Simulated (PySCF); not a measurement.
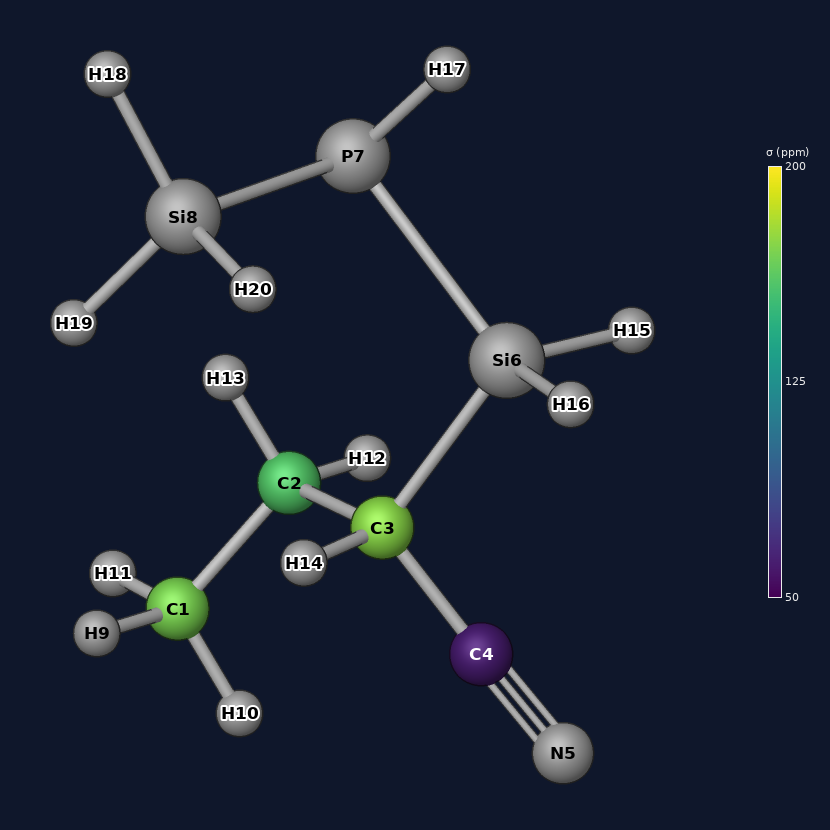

Atoms are coloured by their isotropic NMR shieldings (C only, the others grey). The geometry was computed by an optimisation with GFN2-xTB. No frequency run is at hand to confirm it as a minimum. Properties computed with GIAO PBE0/pcSseg-1 NMR shielding, non-relativistic, gas phase (PySCF 2.14.0).

Q: Which C atom is the most shielded (lowest chemical shift)?

A: C3 (173.1 ppm).

Q: Which C atom is the least shielded (highest chemical shift)?

A: C4 (61.7 ppm).

Q: How wide is the range of C shifts?

A: 111.4 ppm.

Give the isotropic NMR shieldings of the C atoms atom by atom.

```tsv
atom	σ (ppm)
C1	169.6
C2	159.7
C3	173.1
C4	61.7
```

The geometry is semi-empirical. Around P, Si such bond lengths and angles can be off by a tenth of an ångström or more and by several degrees, and values that hang on the shape move with them.

The PBE0/pcSseg-1 NMR shielding run behind this (20 atoms in its input) took 43 s on one thread of Arm Neoverse V1, with a peak memory of 1 GiB. The host was shared with other jobs, which can slow a run.
